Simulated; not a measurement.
System: LiAg3Cl3, space group Cm (No. 8), 7 atoms in the cell.

```cif
data_structure
_symmetry_space_group_name_H-M 'Cm'
_symmetry_Int_Tables_number 8
_cell_length_a 14.4125
_cell_length_b 3.5500
_cell_length_c 6.7845
_cell_angle_alpha 90.000
_cell_angle_beta 115.062
_cell_angle_gamma 90.000
_cell_volume 314.45
loop_
_atom_site_label
_atom_site_type_symbol
_atom_site_symmetry_multiplicity
_atom_site_Wyckoff_symbol
_atom_site_fract_x
_atom_site_fract_y
_atom_site_fract_z
_atom_site_occupancy
Li1 Li 2 a 0.85564 0.50000 0.36619 1
Ag1 Ag 2 a 0.90166 0.50000 0.85456 1
Ag2 Ag 2 a 0.60889 0.00000 0.94653 1
Ag3 Ag 2 a 0.53458 0.50000 0.18067 1
Cl1 Cl 2 a 0.53234 0.00000 0.46087 1
Cl2 Cl 2 a 0.80836 0.00000 0.53261 1
Cl3 Cl 2 a 0.75266 0.50000 0.99189 1
```

DFT PBEsol, scalar-relativistic, plane waves, PAW, no spin polarisation, 12×12×6 k mesh, Gaussian smearing of 0.1 eV.

Predict the main features of the band structure and density of states. The path is Γ–C|C2–Y2–Γ–M2–D|D2–A–Γ|L2–Γ–V2.

A metal: 1 band crosses the Fermi level along this path. Bands cross the Fermi level on Γ–C, C2–Y2, M2–D, D2–A, L2–Γ and Γ–V2, and not on Y2–Γ, Γ–M2 and A–Γ. At M2 the nearest levels lie 0.67 eV below and 1.83 eV above the Fermi level. The density of states at the Fermi level is about 0.67 per eV and cell (mean within 0.25 eV), or 0.096 per atom.

The structure is an invented one, so it need not be a known or stable phase. The electron count is odd and the run has no spin polarisation, so a magnetic state may lie lower.

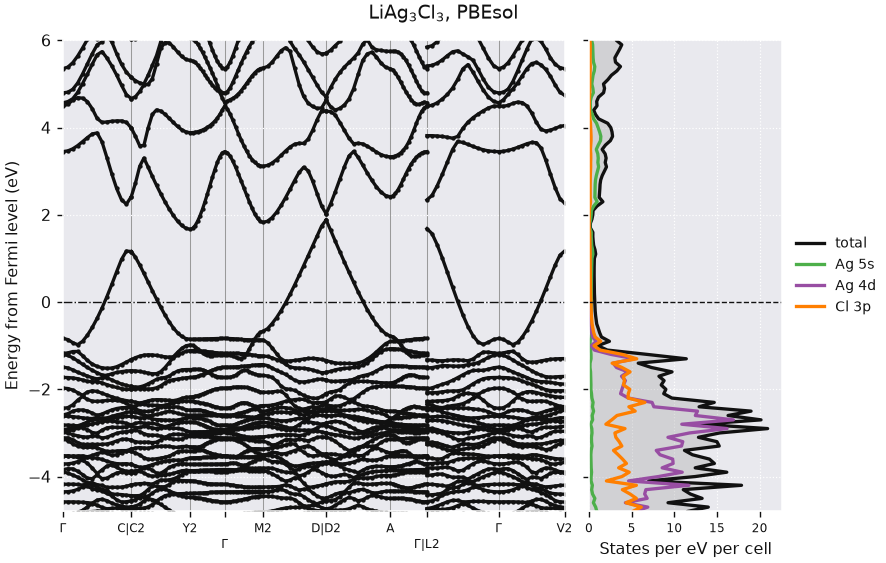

Band structure and density of states. Energies are counted from the Fermi level. The partial curves are projected on Löwdin-orthogonalised atomic shells; they sum to less than the total at higher energies, where shells without a projector contribute.

A run of the PBEsol single point behind this (7 atoms in its input) took 2 min on 4 threads of Intel Xeon Platinum 8488C (Sapphire Rapids), with a peak memory of 2.7 GiB. Launch command: `dft run input.yaml --threads 4 --pin off --max-ram 8192MiB --backend cpu --events-out ev --progress --plain --runs-dir out`. The host was shared, so the time is rough. The program was a development build.
